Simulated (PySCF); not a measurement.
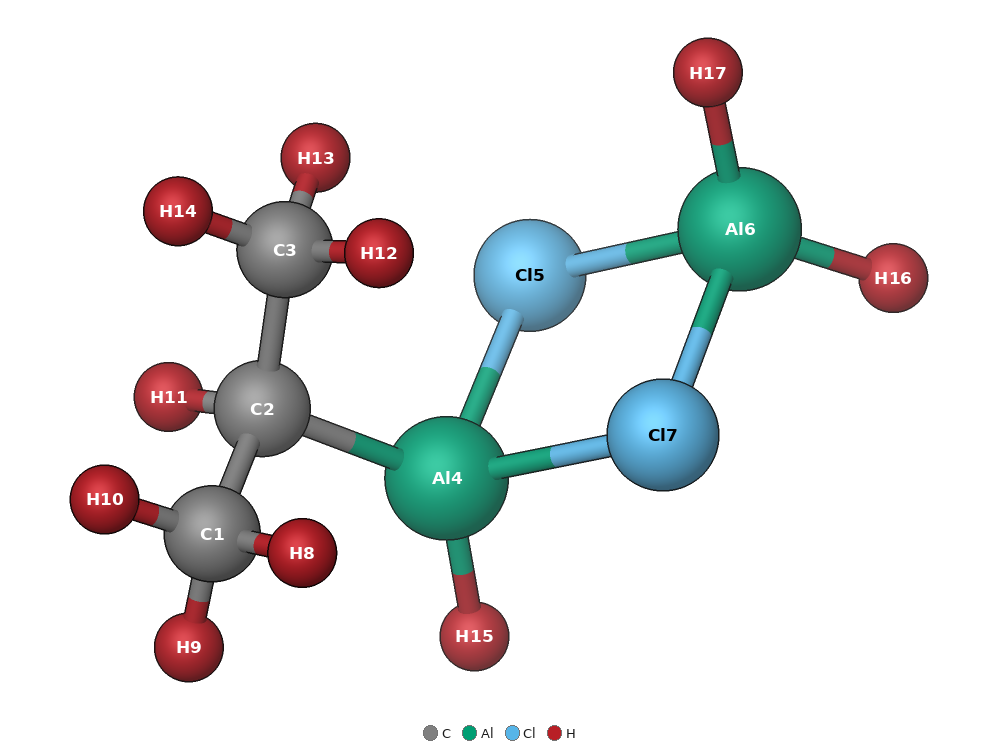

The geometry was computed by an optimisation with PBE0-D3(BJ)/def2-SVP. No frequency run is at hand to confirm it as a minimum. Method: TDDFT CAM-B3LYP/def2-SVPD, vertical, gas phase, core orbitals frozen in the response (PySCF 2.14.0), and the same with a continuum solvent (IEF-PCM, Bondi radii x 1.2, gas-phase geometry).

How do dipole (D), HOMO–LUMO gap (eV), lowest singlet (eV) change in chloroform (ε = 4.7), acetonitrile (ε = 35.7)?

```json
{"medium": "gas phase", "dipole (D)": "0.93", "HOMO–LUMO gap (eV)": "8.88", "lowest singlet (eV)": "6.04"}
{"medium": "chloroform", "dipole (D)": "1.05", "HOMO–LUMO gap (eV)": "8.92", "lowest singlet (eV)": "6.10"}
{"medium": "acetonitrile", "dipole (D)": "1.10", "HOMO–LUMO gap (eV)": "8.94", "lowest singlet (eV)": "6.14"}
```

Run times: 3 timed runs behind this (TDDFT CAM-B3LYP/def2-SVPD; inputs of 17 atoms) needed 75 to 96 s of wall time each, on one thread (processor not recorded).
